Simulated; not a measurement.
# A workflow on BNH3ClO (SMILES NB(O)Cl)

Aim: a series of 14 runs (wB97X-V/def2-SVP, U-wB97X-V/def2-SVP, PBE/def2-TZVP, UPBE/def2-TZVP) of BClH3NO and its partners. 

The calculation is run with an electronic-structure code.

## (1) Starting point

BNH3ClO has 7 atoms, charge 0, and is taken as a singlet. SMILES: `NB(O)Cl`. Geometry: relaxed at PBE0-D4/def2-TZVP. This is one conformer, not always the lowest. The run starts from this shape.

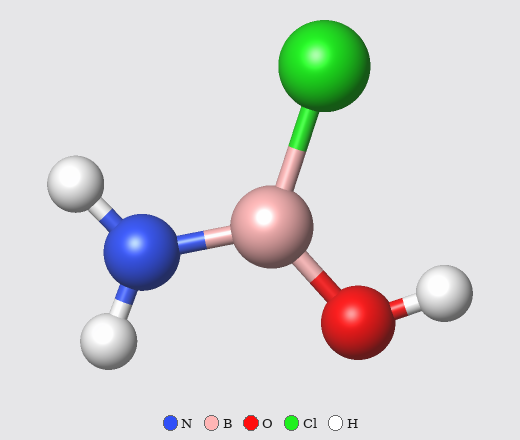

Viewed from a chosen angle; nitrogen blue, boron pink, oxygen red, chlorine green, hydrogen white.

## (2) A geometry optimisation at wB97X-V/def2-SVP (paw set gaussian, start density atoms) (run 1)

run.yaml

```yaml
crystal:
  periodic: [false, false, false]
  atoms:
    - symbol: "N"
      position_ang: [-0.520100, 0.976200, -0.014400]
    - symbol: B
      position_ang: [0.060900, -0.288100, -0.083300]
    - symbol: O
      position_ang: [1.097000, -0.622600, 0.732400]
    - symbol: Cl
      position_ang: [-0.570000, -1.477100, -1.260400]
    - symbol: H
      position_ang: [-1.284200, 1.257300, -0.599100]
    - symbol: H
      position_ang: [-0.194300, 1.671700, 0.633400]
    - symbol: H
      position_ang: [1.410800, -1.517400, 0.591500]
basis:
  gaussian:
    orbitals: def2-SVP
hamiltonian:
  xc: {name: wB97X-V}
relax: {}
```

The run is started by

```console
$ dft run run.yaml --threads 1 --pin off --max-ram 3480MiB --events-out events.jsonl --progress --plain --runs-dir runs
```

The log of the run:

```text
Warning: RAYON_NUM_THREADS=1 ignored (pool sized by the plan → 1); use --threads N
The last accepted step is kept in runs//last_step.txt (removed where the run ends without a failure and the disk answers)
Functional definition: wB97X-V
  name "wB97X-V"
  parameter omega = 0.3/bohr
  parameter cx = 0.167
  parameter cx1 = 0.603
  parameter cx2 = 1.194
  parameter css0 = 0.556
  parameter css1 = -0.257
  parameter cos0 = 1.219
  parameter cos1 = -1.850
  parameter b = 6.0
  parameter c = 0.01
  exchange = spin_sum(e_x_unif_sr(omega)*poly(b97_u_x, 1 - cx, cx1, cx2)) + cx*exact_x_sr(omega) + exact_x_lr(omega)
  correlation = spin_sum(e_c_pw_same_spin*poly(b97_u_same, css0, css1))
      + integral(e_c_pw_opposite_spin*poly(b97_u_opposite, cos0, cos1)) + vv10(b, c)
801 factors; integrals over basis functions are off by at most 2.3e-4 eV
220 factors; integrals over basis functions are off by at most 6.7e-7 eV
mean field evaluation 1: about -16773.5949 eV, gradient 5.2e1 eV
mean field evaluation 2: about -16774.6340 eV, gradient 4.8e1 eV
mean field evaluation 4: about -16778.5527 eV, gradient 1.7e0 eV
mean field evaluation 8: about -16778.5908 eV, gradient 9.5e-2 eV
mean field evaluation 16: about -16778.5908 eV, gradient 5.1e-5 eV
mean field -16778.59083462 eV, -616.6018402349 hartree, gradient 5.1e-5 eV, S^2 0.000000; 0 other end points of the search recorded, 0 dependent functions left out
the calculation of the forces begins
reference -16778.59083330 eV, -616.6018401866 hartree; 20, 20 occupied and 55, 55 virtual orbitals, 801 factors
relax step   1: F+E_penalty+E_count = -16778.59083462 eV  Δ(F+E_penalty+E_count) = +0.000e0 eV  max|allowed force component| = 3.080e-1 eV/Å  Δτ_max = 0.0000 Å  (26 SCF iters, accepted)
these checks for a lower state are left out or cut short: starts, cluster_reference, orbital_swaps, neighbouring_geometries, increment
801 factors; integrals over basis functions are off by at most 2.3e-4 eV
220 factors; integrals over basis functions are off by at most 6.7e-7 eV
mean field -16778.59639492 eV, -616.6020445723 hartree, gradient 2.1e-5 eV, S^2 0.000000; 0 other end points of the search recorded, 0 dependent functions left out
the calculation of the forces begins
reference -16778.59639361 eV, -616.6020445239 hartree; 20, 20 occupied and 55, 55 virtual orbitals, 801 factors
relax step   2: F+E_penalty+E_count = -16778.59639492 eV  Δ(F+E_penalty+E_count) = -5.560e-3 eV  max|allowed force component| = 5.969e-2 eV/Å  Δτ_max = 0.0097 Å  (33 SCF iters, accepted)
these checks for a lower state are left out or cut short: starts, cluster_reference, orbital_swaps, neighbouring_geometries, increment
801 factors; integrals over basis functions are off by at most 2.3e-4 eV
220 factors; integrals over basis functions are off by at most 6.7e-7 eV
mean field -16778.59683466 eV, -616.6020607325 hartree, gradient 1.1e-5 eV, S^2 0.000000; 0 other end points of the search recorded, 0 dependent functions left out
the calculation of the forces begins
reference -16778.59683335 eV, -616.6020606840 hartree; 20, 20 occupied and 55, 55 virtual orbitals, 801 factors
relax step   3: F+E_penalty+E_count = -16778.59683466 eV  Δ(F+E_penalty+E_count) = -4.397e-4 eV  max|allowed force component| = 2.415e-2 eV/Å  Δτ_max = 0.0030 Å  (25 SCF iters, accepted)
these checks for a lower state are left out or cut short: starts, cluster_reference, orbital_swaps, neighbouring_geometries, increment
801 factors; integrals over basis functions are off by at most 2.3e-4 eV
220 factors; integrals over basis functions are off by at most 6.7e-7 eV
mean field evaluation 32: about -16778.5968 eV, gradient 4.9e-5 eV
mean field -16778.59684538 eV, -616.6020611265 hartree, gradient 1.1e-5 eV, S^2 0.000000; 0 other end points of the search recorded, 0 dependent functions left out
the calculation of the forces begins
reference -16778.59684407 eV, -616.6020610780 hartree; 20, 20 occupied and 55, 55 virtual orbitals, 801 factors
relax step   4: F+E_penalty+E_count = -16778.59684538 eV  Δ(F+E_penalty+E_count) = -1.072e-5 eV  max|allowed force component| = 1.402e-2 eV/Å  Δτ_max = 0.0017 Å  (25 SCF iters, accepted)
these checks for a lower state are left out or cut short: starts, cluster_reference, orbital_swaps, neighbouring_geometries, increment
801 factors; integrals over basis functions are off by at most 2.3e-4 eV
220 factors; integrals over basis functions are off by at most 6.7e-7 eV
mean field -16778.59686081 eV, -616.6020616933 hartree, gradient 7.8e-5 eV, S^2 0.000000; 0 other end points of the search recorded, 0 dependent functions left out
the calculation of the forces begins
reference -16778.59685949 eV, -616.6020616449 hartree; 20, 20 occupied and 55, 55 virtual orbitals, 801 factors
relax step   5: F+E_penalty+E_count = -16778.59686081 eV  Δ(F+E_penalty+E_count) = -1.542e-5 eV  max|allowed force component| = 3.575e-3 eV/Å  Δτ_max = 0.0012 Å  (22 SCF iters, accepted)
801 factors; integrals over basis functions are off by at most 2.3e-4 eV
220 factors; integrals over basis functions are off by at most 6.7e-7 eV
mean field -16778.59686081 eV, -616.6020616933 hartree, gradient 7.8e-5 eV, S^2 0.000000; 1 other end points of the search recorded, 0 dependent functions left out
the calculation of the forces begins
reference -16778.59685949 eV, -616.6020616449 hartree; 20, 20 occupied and 55, 55 virtual orbitals, 801 factors
Total energy: -16778.59685949 eV, -616.6020616449 hartree
Atom 0 at    -0.522905     0.981102    -0.014651 Å, force    -0.001485    -0.002156    -0.002125 eV/Å
Atom 1 at     0.063349    -0.289512    -0.081536 Å, force    -0.000332     0.000011    -0.001340 eV/Å
Atom 2 at     1.101648    -0.626543     0.734788 Å, force     0.001132     0.000666     0.001772 eV/Å
Atom 3 at    -0.567938    -1.485899    -1.262836 Å, force     0.002004     0.002863     0.003575 eV/Å
Atom 4 at    -1.293305     1.264782    -0.604007 Å, force     0.001735    -0.000186     0.001576 eV/Å
Atom 5 at    -0.194465     1.681963     0.638190 Å, force    -0.000270    -0.001342    -0.000906 eV/Å
Atom 6 at     1.413716    -1.525893     0.590152 Å, force    -0.002784     0.000145    -0.002552 eV/Å
Dipole moment:    -0.003857     0.215952     0.101922 e Å
```

Wall time 46 s (1 thread of Arm Neoverse V2, shared host); peak memory 0.19 GiB.

Steps, from the record of the run:

| step | energy from the first frame kept (eV) | largest force (eV/Å) |
| --- | --- | --- |
| 1 | 0.0000 | 0.4041 |
| 2 | -0.0056 | 0.0825 |
| 3 | -0.0060 | 0.0289 |
| 4 | -0.0060 | 0.0175 |
| 5 | -0.0060 | 0.0050 |

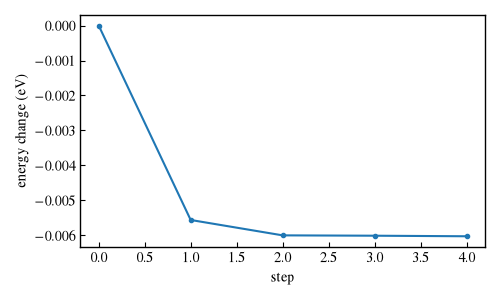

Energy along the run.

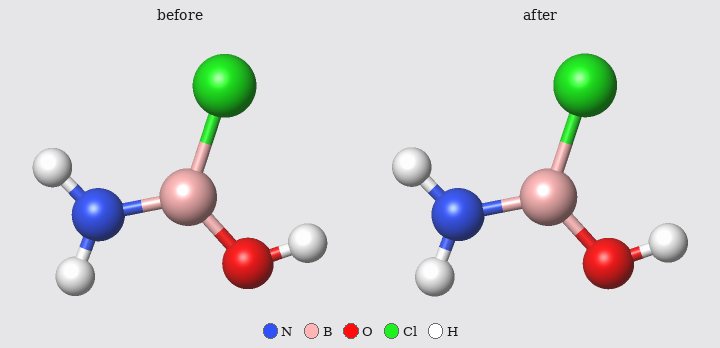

Before and after, at one scale.

After the run. Bond lengths: N1–B2 1.401 Å, B2–O3 1.363 Å, B2–Cl4 1.796 Å, N1–H5 1.011 Å, N1–H6 1.013 Å, O3–H7 0.963 Å. Angles: N1–B2–O3 121.0°, N1–B2–Cl4 119.2°, O3–B2–Cl4 119.8°, B2–N1–H5 123.1°, B2–N1–H6 121.5°, B2–O3–H7 112.8°, H5–N1–H6 115.4°.

## (3) The doublet cation: a structure relaxation at U-wB97X-V/def2-SVP (paw set gaussian, start density atoms) (run 2)

molecule.yaml

```yaml
crystal:
  periodic: [false, false, false]
  atoms:
    - {symbol: "N", position_ang: [-0.520100, 0.976200, -0.014400]}
    - {symbol: B, position_ang: [0.060900, -0.288100, -0.083300]}
    - {symbol: O, position_ang: [1.097000, -0.622600, 0.732400]}
    - {symbol: Cl, position_ang: [-0.570000, -1.477100, -1.260400]}
    - {symbol: H, position_ang: [-1.284200, 1.257300, -0.599100]}
    - {symbol: H, position_ang: [-0.194300, 1.671700, 0.633400]}
    - {symbol: H, position_ang: [1.410800, -1.517400, 0.591500]}
basis:
  gaussian:
    orbitals: def2-SVP
total_charge: 1
magnetization:
  spin_polarized: true
  initial_magnetization: 1
hamiltonian:
  xc: {name: wB97X-V}
relax: {}
```

The run is started by

```console
$ dft run molecule.yaml --threads 1 --pin off --max-ram 3480MiB --events-out events.jsonl --progress --plain --runs-dir runs
```

The log of the run:

```text
Warning: RAYON_NUM_THREADS=1 ignored (pool sized by the plan → 1); use --threads N
[... 15 set-up lines as earlier in the session ...]
      + integral(e_c_pw_opposite_spin*poly(b97_u_opposite, cos0, cos1)) + vv10(b, c)
800 factors; integrals over basis functions are off by at most 3.1e-4 eV
220 factors; integrals over basis functions are off by at most 6.7e-7 eV
mean field evaluation 1: about -16755.3279 eV, gradient 5.5e1 eV
mean field evaluation 2: about -16746.0059 eV, gradient 7.3e1 eV
mean field evaluation 4: about -16766.9338 eV, gradient 2.4e0 eV
mean field evaluation 8: about -16767.1738 eV, gradient 2.2e0 eV
mean field evaluation 16: about -16768.0691 eV, gradient 3.1e-2 eV
mean field evaluation 32: about -16767.7850 eV, gradient 2.2e0 eV
mean field -16768.06914193 eV, -616.2151751605 hartree, gradient 1.9e-5 eV, S^2 0.758582; 4 other end points of the search recorded, 0 dependent functions left out
the calculation of the forces begins
reference -16768.06914072 eV, -616.2151751161 hartree; 20, 19 occupied and 55, 56 virtual orbitals, 800 factors
relax step   1: F+E_penalty+E_count = -16768.06914193 eV  Δ(F+E_penalty+E_count) = +0.000e0 eV  max|allowed force component| = 5.272e0 eV/Å  Δτ_max = 0.0000 Å  (119 SCF iters, accepted)
these checks for a lower state are left out or cut short: starts, cluster_reference, orbital_swaps, neighbouring_geometries, increment
800 factors; integrals over basis functions are off by at most 3.5e-4 eV
220 factors; integrals over basis functions are off by at most 7.0e-7 eV
mean field -16768.37431302 eV, -616.2263899912 hartree, gradient 8.4e-6 eV, S^2 0.756462; 0 other end points of the search recorded, 0 dependent functions left out
the calculation of the forces begins
reference -16768.37431179 eV, -616.2263899461 hartree; 20, 19 occupied and 55, 56 virtual orbitals, 800 factors
relax step   2: F+E_penalty+E_count = -16768.37431302 eV  Δ(F+E_penalty+E_count) = -3.052e-1 eV  max|allowed force component| = 3.003e0 eV/Å  Δτ_max = 0.0563 Å  (49 SCF iters, accepted)
these checks for a lower state are left out or cut short: starts, cluster_reference, orbital_swaps, neighbouring_geometries, increment
800 factors; integrals over basis functions are off by at most 3.7e-4 eV
220 factors; integrals over basis functions are off by at most 7.4e-7 eV
mean field -16768.53143387 eV, -616.2321640759 hartree, gradient 2.5e-5 eV, S^2 0.754694; 0 other end points of the search recorded, 0 dependent functions left out
the calculation of the forces begins
reference -16768.53143262 eV, -616.2321640301 hartree; 20, 19 occupied and 55, 56 virtual orbitals, 800 factors
relax step   3: F+E_penalty+E_count = -16768.53143387 eV  Δ(F+E_penalty+E_count) = -1.571e-1 eV  max|allowed force component| = 3.777e-1 eV/Å  Δτ_max = 0.0842 Å  (40 SCF iters, accepted)
these checks for a lower state are left out or cut short: starts, cluster_reference, orbital_swaps, neighbouring_geometries, increment
800 factors; integrals over basis functions are off by at most 3.7e-4 eV
220 factors; integrals over basis functions are off by at most 7.5e-7 eV
mean field -16768.53811051 eV, -616.2324094380 hartree, gradient 2.7e-5 eV, S^2 0.754605; 0 other end points of the search recorded, 0 dependent functions left out
the calculation of the forces begins
reference -16768.53810926 eV, -616.2324093921 hartree; 20, 19 occupied and 55, 56 virtual orbitals, 800 factors
relax step   4: F+E_penalty+E_count = -16768.53811051 eV  Δ(F+E_penalty+E_count) = -6.677e-3 eV  max|allowed force component| = 1.459e-1 eV/Å  Δτ_max = 0.0289 Å  (39 SCF iters, accepted)
these checks for a lower state are left out or cut short: starts, cluster_reference, orbital_swaps, neighbouring_geometries, increment
800 factors; integrals over basis functions are off by at most 3.7e-4 eV
220 factors; integrals over basis functions are off by at most 7.5e-7 eV
mean field -16768.53945471 eV, -616.2324588361 hartree, gradient 2.4e-5 eV, S^2 0.754590; 0 other end points of the search recorded, 0 dependent functions left out
the calculation of the forces begins
reference -16768.53945345 eV, -616.2324587902 hartree; 20, 19 occupied and 55, 56 virtual orbitals, 800 factors
relax step   5: F+E_penalty+E_count = -16768.53945471 eV  Δ(F+E_penalty+E_count) = -1.344e-3 eV  max|allowed force component| = 6.895e-2 eV/Å  Δτ_max = 0.0119 Å  (40 SCF iters, accepted)
these checks for a lower state are left out or cut short: starts, cluster_reference, orbital_swaps, neighbouring_geometries, increment
800 factors; integrals over basis functions are off by at most 3.7e-4 eV
220 factors; integrals over basis functions are off by at most 7.6e-7 eV
mean field evaluation 64: about -16768.5396 eV, gradient 1.1e-1 eV
mean field -16768.53964053 eV, -616.2324656649 hartree, gradient 2.4e-5 eV, S^2 0.754595; 0 other end points of the search recorded, 0 dependent functions left out
the calculation of the forces begins
reference -16768.53963927 eV, -616.2324656189 hartree; 20, 19 occupied and 55, 56 virtual orbitals, 800 factors
relax step   6: F+E_penalty+E_count = -16768.53964053 eV  Δ(F+E_penalty+E_count) = -1.858e-4 eV  max|allowed force component| = 5.726e-2 eV/Å  Δτ_max = 0.0097 Å  (39 SCF iters, accepted)
these checks for a lower state are left out or cut short: starts, cluster_reference, orbital_swaps, neighbouring_geometries, increment
800 factors; integrals over basis functions are off by at most 3.7e-4 eV
220 factors; integrals over basis functions are off by at most 7.6e-7 eV
mean field -16768.53993694 eV, -616.2324765578 hartree, gradient 1.9e-5 eV, S^2 0.754604; 0 other end points of the search recorded, 0 dependent functions left out
the calculation of the forces begins
reference -16768.53993568 eV, -616.2324765118 hartree; 20, 19 occupied and 55, 56 virtual orbitals, 800 factors
relax step   7: F+E_penalty+E_count = -16768.53993694 eV  Δ(F+E_penalty+E_count) = -2.964e-4 eV  max|allowed force component| = 1.826e-3 eV/Å  Δτ_max = 0.0057 Å  (34 SCF iters, accepted)
800 factors; integrals over basis functions are off by at most 3.7e-4 eV
220 factors; integrals over basis functions are off by at most 7.6e-7 eV
mean field evaluation 96: about -16768.5399 eV, gradient 3.5e-5 eV
mean field -16768.53993694 eV, -616.2324765578 hartree, gradient 1.9e-5 eV, S^2 0.754604; 1 other end points of the search recorded, 0 dependent functions left out
the calculation of the forces begins
reference -16768.53993568 eV, -616.2324765118 hartree; 20, 19 occupied and 55, 56 virtual orbitals, 800 factors
Total energy: -16768.53993568 eV, -616.2324765118 hartree
Atom 0 at    -0.530176     0.981829    -0.021096 Å, force    -0.000472     0.001136     0.000195 eV/Å
Atom 1 at     0.064449    -0.432884    -0.150440 Å, force     0.001347     0.001255     0.000952 eV/Å
Atom 2 at     1.057891    -0.606670     0.703231 Å, force    -0.000214    -0.001826    -0.001118 eV/Å
Atom 3 at    -0.643709    -1.464818    -1.324026 Å, force    -0.000365    -0.000345    -0.000250 eV/Å
Atom 4 at    -1.315360     1.328215    -0.594135 Å, force    -0.000192    -0.000577    -0.000307 eV/Å
Atom 5 at    -0.152108     1.655811     0.665573 Å, force    -0.000012    -0.000243    -0.000023 eV/Å
Atom 6 at     1.519113    -1.461483     0.720994 Å, force    -0.000091     0.000600     0.000551 eV/Å
Dipole moment:    -0.062833     0.936681     0.398232 e Å
```

It took 1.8 min on 1 thread of Arm Neoverse V2, shared host; peak memory 0.28 GiB.

The path in brief:

| step | energy from the first frame kept (eV) | largest force (eV/Å) |
| --- | --- | --- |
| 1 | 0.0000 | 5.7402 |
| 2 | -0.3052 | 3.2186 |
| 3 | -0.4623 | 0.4546 |
| 4 | -0.4690 | 0.2112 |
| 5 | -0.4703 | 0.0931 |
| 6 | -0.4705 | 0.0750 |
| 7 | -0.4708 | 0.0022 |

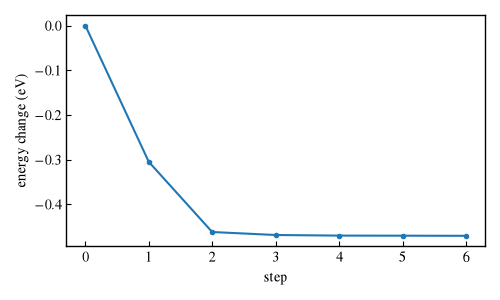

Energy along the run.

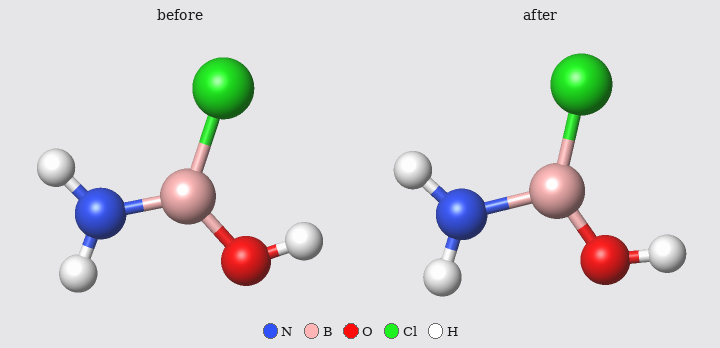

Before and after, at one scale.

After the run. Bond lengths: N1–B2 1.540 Å, B2–O3 1.321 Å, B2–Cl4 1.716 Å, N1–H5 1.032 Å, N1–H6 1.034 Å, O3–H7 0.971 Å. Angles: N1–B2–O3 110.9°, N1–B2–Cl4 116.8°, O3–B2–Cl4 132.3°, B2–N1–H5 123.7°, B2–N1–H6 120.9°, B2–O3–H7 119.0°, H5–N1–H6 115.4°.

Runs 3 to 9 aren't shown in full; the table further down has their settings and results.

(Continued in part 2 of 2.)
